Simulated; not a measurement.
# Electrostatic potential of F/Ag(111)

A slab of F/Ag(111) between vacuum on both sides (PBE, 6 × 6 k-points in the plane). The curve is the electrostatic potential energy of an electron, averaged over planes parallel to the surface; zero is the Fermi level.

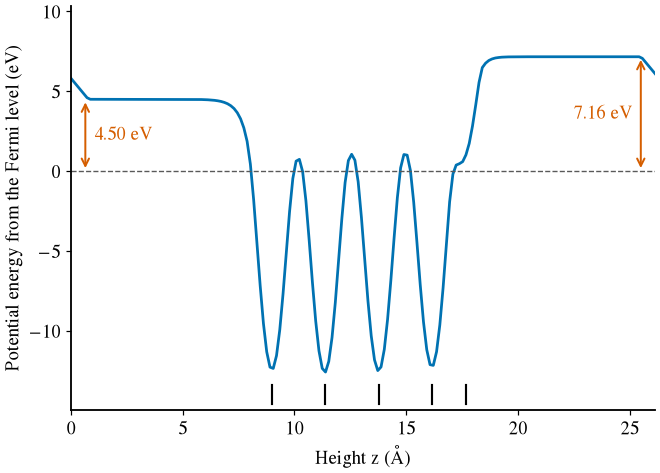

Away from the slab the potential is flat, and its height above the Fermi level is the work function: 7.16 eV on the upper face and 4.50 eV on the lower one. The difference of 2.66 eV is the step that the slab's dipole makes between its two sides. The kink at the cell's edge is the counter-step of the dipole correction. The ticks at the foot mark the five atomic layers, the adsorbate among them, 8.7 Å from the first to the last. There is one F atom to 14.5 Å² of surface. F sits on the upper face alone, in hcp hollows; whether it would rather sit elsewhere isn't told here. The lower face is bare. Near the atoms the curve depends on how their cores are smoothed; only its flat parts count here. With so few layers the work function can still change by about a tenth of an eV as the slab grows.

Unless a measurement is named, the values are calculated.

The run (relaxation of atoms and DOS, PBE, Ag8F, 18 atoms, k-mesh 6×6×1, cutoff 420 eV) took 2 min on 8 threads of AMD EPYC 7R13 (Zen 3), shared host.
